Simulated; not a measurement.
**Single-point calculation, with input and output: Cu**

System: Cu (Fm-3m, 2 atoms in the cell).
Method: DFT, PBE, all-electron LAPW, scalar-relativistic, no spin polarisation.

It belongs to a series of runs on one base structure; here: bulk in the slab's orientation, LAPW.

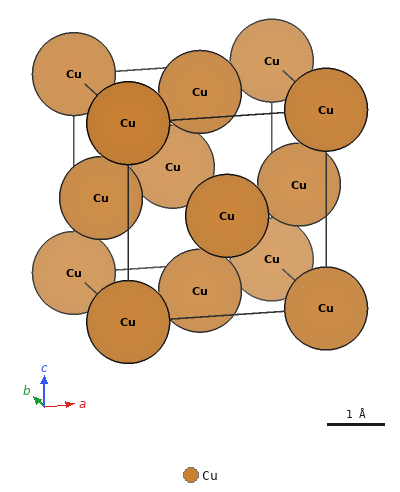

*The structure (spheres-only view of the cell 2 times as large as that of the calculation, set on its symmetry axes, seen slightly off an axis).*

### The input
```yaml
crystal:
  lattice:
    - [1.8147994277, 1.8147994277, 0.0]
    - [-1.8147994277, 1.8147994277, 0.0]
    - [0.0, 0.0, 3.6295988554]
  atoms:
    - { symbol: Cu, position: [0.0, 0.0, 0.0] }
    - { symbol: Cu, position: [0.5, 0.5, 0.5] }
kpoints:
  mp_grid: { grid: [14, 14, 10] }
scf:
  occupations: { method: fermi_dirac, width: 0.1 }
hamiltonian:
  xc: pbe
  pseudopotentials: { kind: all_electron, lapw: { basis_error: 0.001 } }
output:
  forces: true
  stress: true
  eigenvalues: true
```

Command:
```bash
dft run input.yaml --threads 1 --pin off --max-ram 3584MiB --backend cpu --events-out ev --progress --plain --runs-dir out
```

### The program's output
```
LAPW: plane waves up to 8.751 Å⁻¹, error target 1.0e-3 eV per atom; small_component_spin mean_spin; Cu in spheres of 1.283 Å, 19 of its electrons in bands, Dirac shells [] (how accurate: hamiltonian.pseudopotentials.lapw.basis_error, Limitations)
Engine: dft, x86_64-unknown-linux-gnu
Pseudopotentials: kind: all_electron
Pseudopotential: Cu, LAPW, valence charge 19, lapw/all_electron/scalar/gaussian/Cu, Koelling and Harmon's equation, gaussian nucleus
Functional definition: PBE
  parameter kappa = 0.804
  parameter beta = 0.06672455060314922
  exchange = pbe_x(kappa = kappa, mu = beta*pi^2/3)
  correlation = pbe_c(beta = beta)
Crystal: 2 atoms, lattice volume = 23.908 Å³
Basis set: ecut = 291.78326756115365 eV, 263 PW (Γ), exchange–correlation at level 2
Bands: 23, of which v1, the nominal top of the filled ones, is band 19 counted from 1 (18 counted from 0)
Symmetry: 32 space group operations
Space group: Fm-3m (ITA 225), of the structure as read, at distance tolerance 2.9e-5 Å
k-points: 216 of 1960
Non-local potential: Cu, projectors of the file, none
Initial density: superposition of atomic densities (chi_scale 0.1, normalization cell)
Initial wavefunctions: plane waves of lowest kinetic energy (no species holds an atomic orbital)
Functional: x = pbe(κ = 0.804, μ = 0.2195149727645171), c = pbe(β = 0.06672455060314922)
iter 1 solved again at ethr=5.81e-4 eV; its pass at ethr=1.00e-1 eV (dr2=2.21e-1 eV) is discarded
SCF iter   1: F=—  HF=-90070.348583 eV  |F-HF|=—  |Δ(HF+E_count)|=         —  Δρ=4.42e-2  dr2=2.22e-1  ethr=5.81e-4  ⟨swp⟩=2.5  Hψ=34948  notcnv=0
preconditioner: auto → none  [metal: Δε(μ)=0.019 eV  Ē_g=9.682 eV  σ=0.100 eV  W_gap=0.05  n_scr=6 (ndim 8)  ℏωp=35.6 eV  f_vac=0.000  D(μ)=0.96/eV (n_scr^D=6)  sad-step TF]
SCF iter   2: F=—  HF=-90071.870341 eV  |F-HF|=—  |Δ(HF+E_count)|=    1.52e0  Δρ=2.06e-2  dr2=3.67e-2  ethr=5.81e-4  ⟨swp⟩=3.0  Hψ=17764  notcnv=0
iter 3 solved again at ethr=1.65e-6 eV; its pass at ethr=9.65e-5 eV (dr2=6.26e-4 eV) is discarded
SCF iter   3: F=—  HF=-90068.766479 eV  |F-HF|=—  |Δ(HF+E_count)|=    3.10e0  Δρ=1.95e-3  dr2=6.26e-4  ethr=1.65e-6  ⟨swp⟩=2.0  Hψ=27699  notcnv=0
SCF iter   4: F=—  HF=-90068.608552 eV  |F-HF|=—  |Δ(HF+E_count)|=   1.58e-1  Δρ=4.97e-3  dr2=2.91e-3  ethr=1.65e-6  ⟨swp⟩=3.2  Hψ=16855  notcnv=0
SCF iter   5: F=—  HF=-90068.595112 eV  |F-HF|=—  |Δ(HF+E_count)|=   1.34e-2  Δρ=7.75e-4  dr2=7.08e-5  ethr=1.65e-6  ⟨swp⟩=3.0  Hψ=16529  notcnv=0
SCF iter   6: F=—  HF=-90068.594893 eV  |F-HF|=—  |Δ(HF+E_count)|=   2.19e-4  Δρ=2.23e-5  dr2=6.05e-8  ethr=1.86e-7  ⟨swp⟩=2.2  Hψ=14367  notcnv=0
SCF iter   7: F=-90068.594893 eV  HF=-90068.594893 eV  |F-HF|=2.59e-8  |Δ(HF+E_count)|=   9.60e-8  Δρ=1.78e-6  dr2=4.85e-10  ethr=1.59e-10  ⟨swp⟩=3.1  Hψ=16329  notcnv=0
SCF 1 converged in 7 iterations: F = -90068.594893 eV  dr2 = 4.85e-10
```

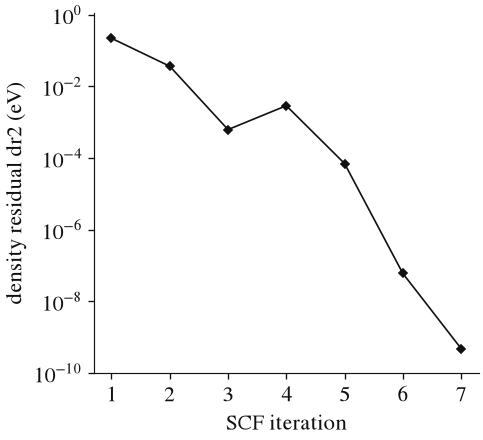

*Convergence of the self-consistent field: density residual dr2 against the SCF iteration.*

The residual comes down, with one marked jump up, by a factor of about 5, at step 4.

```
SCF converged after 7 iterations
Free energy (F): -90068.594893 eV
Harris-Foulkes:  -90068.594893 eV  (|F-HF|=2.59e-8)
Internal energy: -90068.575063 eV  (E = F + TS)
E sigma→0 (E₀):  -90068.584978 eV
Entropy (-TS):   -0.019830 eV (-9.915 meV/atom)
Fermi energy:    16.362908 eV
--- Per-component energies (eV) ---
  E_band       = -733.258482
  E_kinetic    = 91616.390969
  E_xc         = -3681.143030
  E_electrostatic = -178003.823002  (all electrons and nuclei)
  E_smearing   = -0.019830  (= −TS)
  E_closure    = 0.000000  (closes the sum)
  E_atoms      = -90061.064913  (free atoms, spherical and without spin; not in F)
  Σ components = -90068.594893   (vs F -90068.594893, Δ=0.00e0)
  Basis errors (estimates in eV, not in F): energy 1.9e-4 per atom: plane waves 1.8e-4 (9.2e-5 summed), levels above the bands 9.1e-37, relativity 9.5e-9, radial functions 6.7e-6, core shells 9.5e-12; eigenvalues (radial functions only) 5.5e-7; not estimated: angular momenta, meshes, grids; target (lapw.basis_error) 1.0e-3; muffin-tin radii Cu 1.283 Å
--- Forces (eV/Å), atoms counted from 1 ---
  atom   1  Cu    -0.00000000    -0.00000000     0.00000000
  atom   2  Cu    -0.00000000    -0.00000000     0.00000000
  max |Σ_I F_I| component: 1.11e-30 eV/Å
--- Stress (GPa, compression-positive) ---
        0.073445       0.000000       0.000000
        0.000000       0.073445       0.000000
        0.000000       0.000000      -0.111248
  P = ⅓ Tr σ = 0.0119 GPa (0.119 kbar)
--- Band table (eV; the first three rows and the last of 216) ---
  k-point 0: bands = ["-96.1940", "-96.1766", "-53.6084", "-53.5504", "-53.5504", "-53.5110", "-53.5110", "-53.5110", "7.0377", "11.5405", "12.0021", "13.3868", "13.3868", "13.3875", "14.2039", "14.2045", "14.7504", "14.9108", "14.9108", "17.8080", "23.3701", "29.2974", "29.2974"]
  k-point 1: bands = ["-96.1936", "-96.1770", "-53.6061", "-53.5494", "-53.5494", "-53.5134", "-53.5119", "-53.5119", "7.1583", "11.5364", "12.0342", "13.3516", "13.4154", "13.4154", "14.1721", "14.2170", "14.7367", "14.8612", "14.8612", "17.1029", "24.3161", "29.4748", "29.4748"]
  k-point 2: bands = ["-96.1924", "-96.1782", "-53.5993", "-53.5466", "-53.5466", "-53.5205", "-53.5147", "-53.5147", "7.5163", "11.4873", "12.1277", "13.2482", "13.5001", "13.5001", "14.0802", "14.2550", "14.6971", "14.7223", "14.7223", "15.7630", "26.4079", "29.9955", "29.9955"]
  k-point 215: bands = ["-96.1766", "-96.1766", "-53.5794", "-53.5794", "-53.5794", "-53.5794", "-53.5508", "-53.5508", "12.2768", "12.2768", "12.8778", "12.8778", "12.8778", "12.8778", "14.1614", "14.1614", "14.9121", "14.9121", "22.4856", "22.4856", "22.4856", "22.4856", "24.5912"]
```

### Results in brief

```json
{"quantity": "outcome", "value": "converged"}
{"quantity": "space group (tolerance 0.01 Å)", "value": "Fm-3m (225)"}
{"quantity": "electrons in bands (core shells apart)", "value": "38"}
{"quantity": "free energy", "value": "−90068.5949 eV"}
{"quantity": "Fermi energy", "value": "16.363 eV"}
{"quantity": "pressure", "value": "0.01 GPa"}
{"quantity": "largest force (length of the vector)", "value": "under 0.001 eV/Å"}
{"quantity": "hardware", "value": "1 thread of Intel Xeon (Granite Rapids), 64 GiB of memory available, shared host"}
{"quantity": "wall time", "value": "21 s"}
{"quantity": "peak memory", "value": "0.61 GiB"}
```
